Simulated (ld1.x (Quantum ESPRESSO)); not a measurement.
**Ga: generating and testing an ultrasoft potential**

Aim: build the potential from the settings below, then test how well it stands in for the atom: other configurations, scattering, ghost states and the plane-wave cutoff that it needs.

Program: ld1.x (Quantum ESPRESSO) 7.5. Reference atom: LDA (PW92), scalar-relativistic, spherical and spin-unpolarised. All values are calculated.

## (1) Settings

The settings as typed:

```
element                 : gallium (Ga, Z = 31)
type                    : ultrasoft
frozen core             : [Ne]
valence charge          : 21
reference configuration : 3s2 3p6 3d10 4s1.5 4p0 (charge +1.5)
partial waves           : 3s (bound): rcut 1.05, rcutus 1.35 bohr; 4s (bound): rcut 1.05, rcutus 1.35 bohr; 3p (bound): rcut 0.95, rcutus 1.30 bohr; 4p (bound, empty): rcut 0.95, rcutus 1.30 bohr; 3d (bound): rcut 1.25, rcutus 1.55 bohr; 3d channel at 1.2 Ry: rcut 1.25, rcutus 1.55 bohr
local potential         : all-electron potential smoothed inside 1.00 bohr (lloc = -1)
core correction         : not asked for
augmentation charge     : built from norm-conserving waves at rcut, not smoothed further
```

An earlier all-electron run gives the scale for the radii.

All-electron outer shells of the reference configuration (LDA (PW92), scalar-relativistic, ld1.x):

```csv
shell,level (eV),outermost node (bohr),outermost maximum (bohr)
2s,-1274.25,0.07,0.18
2p,-1112.42,–,0.15
3s,-161.69,0.27,0.56
3p,-112.92,0.24,0.56
3d,-33.59,–,0.53
4s,-21.47,0.80,1.81
4p,-13.56,0.86,2.21
```

## (2) Generating the potential

Contents of Ga.in:

```
 &input
   title='Ga', zed=31., rel=1, dft='PW', iswitch=3,
   config='[Ar] 3d10 4s1.5 4p0',
   nld=3, rlderiv=1.70, eminld=-14.0, emaxld=5.0, deld=0.04
 /
 &inputp
   pseudotype=3, tm=.true., lloc=-1, rcloc=1.00,
   nlcc=.false.,
   file_pseudopw='Ga.UPF', file_wfcaegen='ae.wfc', file_wfcncgen='nc.wfc', file_beta='beta', file_chi='chi', file_wfcusgen='us.wfc'
 /
6
3S  1  0   2.00   0.00  1.05  1.35  0.0
4S  2  0   1.50   0.00  1.05  1.35  0.0
3P  2  1   6.00   0.00  0.95  1.30  0.0
4P  3  1   0.00   0.00  0.95  1.30  0.0
3D  3  2  10.00   0.00  1.25  1.55  0.0
3D  3  2   0.00   1.20  1.25  1.55  0.0
 &test
   configts(1)='3s2 3p6 3d10 4s1.5 4p0'
 /
```

Started as:

```console
$ ld1.x < Ga.in > Ga.out
```

Output in Ga.out (without the banner and most projector matrices):

```text
     Program LD1 v.7.5
     --------------------------- All-electron run ----------------------------

     Ga
     scalar relativistic calculation

     atomic number is 31.00
     dft =PW   lsd =0 sic =0 latt =0  beta=0.20 tr2=1.0E-14
     Exchange-correlation= PW
                           (   1   4   0   0   0   0   0)
     mesh =1205 r(mesh) = 101.09016 a.u. xmin = -7.00 dx = 0.01250
     1 Ry =  13.60569312 eV, c = 137.03599908

     n l     nl                  e(Ry)          e(Ha)          e(eV)
     1 0     1S 1( 2.00)      -751.5287      -375.7643    -10225.0686
     2 0     2S 1( 2.00)       -93.6555       -46.8278     -1274.2481
     2 1     2P 1( 6.00)       -81.7612       -40.8806     -1112.4181
     3 0     3S 1( 2.00)       -11.8841        -5.9421      -161.6920
     3 1     3P 1( 6.00)        -8.2993        -4.1497      -112.9181
     3 2     3D 1(10.00)        -2.4689        -1.2344       -33.5907
     4 0     4S 1( 1.50)        -1.5779        -0.7890       -21.4686
     4 1     4P 1( 0.00)        -0.9965        -0.4982       -13.5577

     final scf error:  9.7E-15 reached in  26 iterations

     Etot =   -3881.111469 Ry,   -1940.555734 Ha,  -52805.211622 eV

     Ekin =    3945.621467 Ry,    1972.810734 Ha,   53682.914866 eV
     Encl =   -9328.653312 Ry,   -4664.326656 Ha, -126922.794212 eV
     Eh   =    1646.458781 Ry,     823.229391 Ha,   22401.212916 eV
     Exc  =    -144.538406 Ry,     -72.269203 Ha,   -1966.545192 eV

     normalization and overlap integrals

     s(1S/1S) =  1.000000  <r> =   0.0487  <r2> =    0.0032  r(max) =   0.0319
     s(2S/2S) =  1.000000  <r> =   0.2182  <r2> =    0.0562  r(max) =   0.1833
     s(2P/2P) =  1.000000  <r> =   0.1909  <r2> =    0.0447  r(max) =   0.1464
     s(3S/3S) =  1.000000  <r> =   0.6532  <r2> =    0.4930  r(max) =   0.5647
     s(3P/3P) =  1.000000  <r> =   0.6800  <r2> =    0.5458  r(max) =   0.5647
     s(3D/3D) =  1.000000  <r> =   0.8035  <r2> =    0.8404  r(max) =   0.5305
     s(4S/4S) =  1.000000  <r> =   2.1284  <r2> =    5.1745  r(max) =   1.8058
     s(4P/4P) =  1.000000  <r> =   2.6241  <r2> =    7.9236  r(max) =   2.2056

     ------------------------ End of All-electron run ------------------------

     --------------------- Generating US pseudopotential ---------------------

      Generating local potential from pseudized AE potential:
      Matching radius rcloc =   1.0000

      Local pseudo, rcloc= 0.991 Estimated cut-off energy=    24.59 Ry

      Wfc   3S  rcut= 1.042  Using Troullier-Martins method
      Wfc-us  3S rcutus= 1.338  Estimated cut-off energy=    31.76 Ry

      Wfc   4S  rcut= 1.042  Using Troullier-Martins method
      Wfc-us  4S rcutus= 1.338  Estimated cut-off energy=    65.79 Ry

      Wfc   3P  rcut= 0.943  Using Troullier-Martins method
      Wfc-us  3P rcutus= 1.305  Estimated cut-off energy=    50.69 Ry

      Wfc   4P  rcut= 0.943  Using Troullier-Martins method
      Wfc-us  4P rcutus= 1.305  Estimated cut-off energy=    96.54 Ry

      Wfc   3D  rcut= 1.241  Using Troullier-Martins method
      Wfc-us  3D rcutus= 1.554  Estimated cut-off energy=    49.28 Ry

      Wfc   3D  rcut= 1.241  Using Troullier-Martins method
      Wfc-us  3D rcutus= 1.554  Estimated cut-off energy=    42.10 Ry

     ------------------- End of pseudopotential generation -------------------

     [... the all-electron block is printed once more ...]


     Computing logarithmic derivative in   1.70708

       Warning: n=1, l=0 expected 0 nodes, found 1
       Setting wfc to zero for this iteration
       (This warning will only be printed once per wavefunction)

     Computing logarithmic derivative in   1.70708
     Computing the partial wave expansion
     R is outside the sphere for l=    0 j= 0.00
     R is outside the sphere for l=    0 j= 0.00
     R is outside the sphere for l=    1 j= 0.00
     R is outside the sphere for l=    1 j= 0.00
     R is outside the sphere for l=    2 j= 0.00
     R is outside the sphere for l=    2 j= 0.00

     ---------------------- Testing the pseudopotential ----------------------

     Ga
     scalar relativistic calculation

     atomic number is 31.00   valence charge is 21.00
     dft =PW   lsd =0 sic =0 latt =0  beta=0.20 tr2=1.0E-14
     mesh =1205 r(mesh) = 101.09016 xmin = -7.00 dx = 0.01250

     n l     nl             e AE (Ry)        e PS (Ry)    De AE-PS (Ry)
     1 0     3S   1( 2.00)      -11.88414      -12.11124        0.22710  !
     2 1     3P   1( 6.00)       -8.29933       -8.51967        0.22034  !
     3 2     3D   1(10.00)       -2.46887       -2.67210        0.20323  !
     2 0     4S   1( 1.50)       -1.57792       -1.34885       -0.22907  !
     3 1     4P   1( 0.00)       -0.99647       -1.01335        0.01688  !

     eps = 1.8E-15  iter = 14

     Etot =   -3881.111469 Ry,   -1940.555734 Ha,  -52805.211622 eV
     Etotps =  -506.417714 Ry,    -253.208857 Ha,   -6890.164011 eV

     Ekin =      63.999836 Ry,      31.999918 Ha,     870.762129 eV
     Encl =   -1080.669673 Ry,    -540.334836 Ha,  -14703.259937 eV
     Ehrt =     415.966317 Ry,     207.983159 Ha,    5659.510065 eV
     Ecxc =     -42.891450 Ry,     -21.445725 Ha,    -583.567908 eV
     Epseu=     137.177255 Ry,      68.588628 Ha,    1866.391641 eV

     ---------------------- End of pseudopotential test ----------------------
```

It took 2.3 s on 1 thread of Neoverse-V2, shared host. This counts the later configuration tests of the new file too.

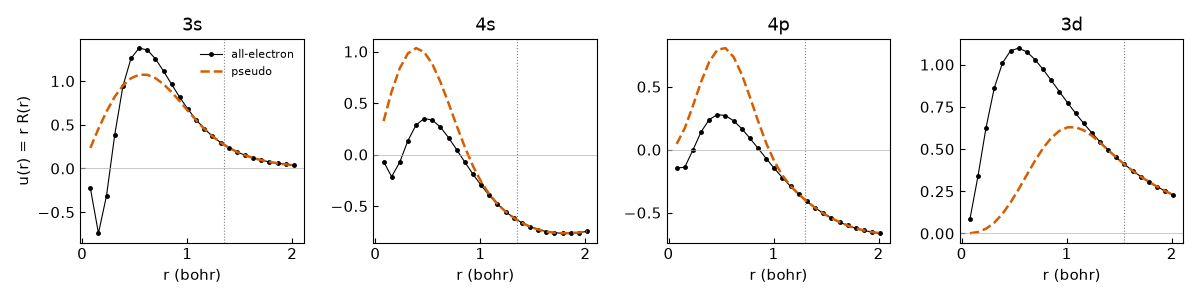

All-electron and pseudo partial waves (3s, 4s, 4p, 3d), with the matching radii dotted. The curves join 26 sampled radii, too few to resolve the innermost nodes.

[end of part 1 of 2]
